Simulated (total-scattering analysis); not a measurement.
# Isotope substitution in liquid Cu₈₀Ni₂₀

600 atoms of liquid Cu₈₀Ni₂₀ at 1990 K were simulated by classical molecular dynamics, EAM Cu-Ni potential (Onat and Durukanoglu, J. Phys.: Condens. Matter 26, 035404 (2014)). The density is 7.50 g/cm³. All curves are averages over 8.4 ps. How it was made: 600 atoms placed at random at 7.97 g/cm³, melted at 2330 K for 8 ps, cooled at 100 K/ps. Whether it lies above its melting point isn't tested. F(Q) was worked out twice from the same atoms, with all Ni as ⁵⁸Ni and as ⁶²Ni.

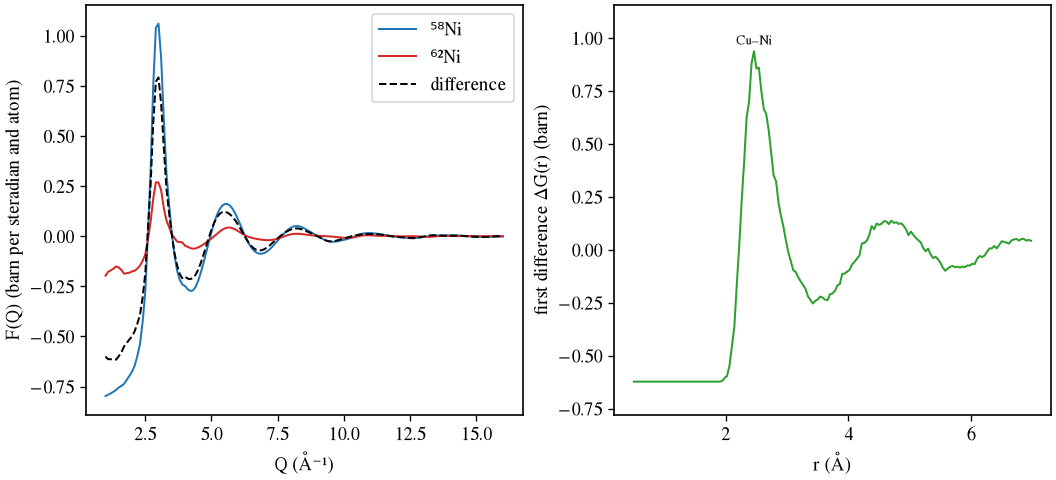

⁵⁸Ni scatters neutrons with a length of 14.40 fm, ⁶²Ni with −8.70 fm. All other atoms scatter as before, so in the difference of the two F(Q) every pair without Ni cancels. What is left weighs Cu–Ni with 92 % and Ni–Ni with 8 %. The right panel shows the same difference by distance, taken straight from the pair functions: a peak at 2.46 Å for Cu–Ni. The negative length of ⁶²Ni turns the waves of its pairs with other elements upside down, where they cancel part of the others: its F(Q) varies much less.

Cost of the run (LAMMPS, dynamics of 13266 steps in all, Cu4Ni, 600 atoms): 14 s of wall time on 1 thread of Arm Neoverse V2, shared host.
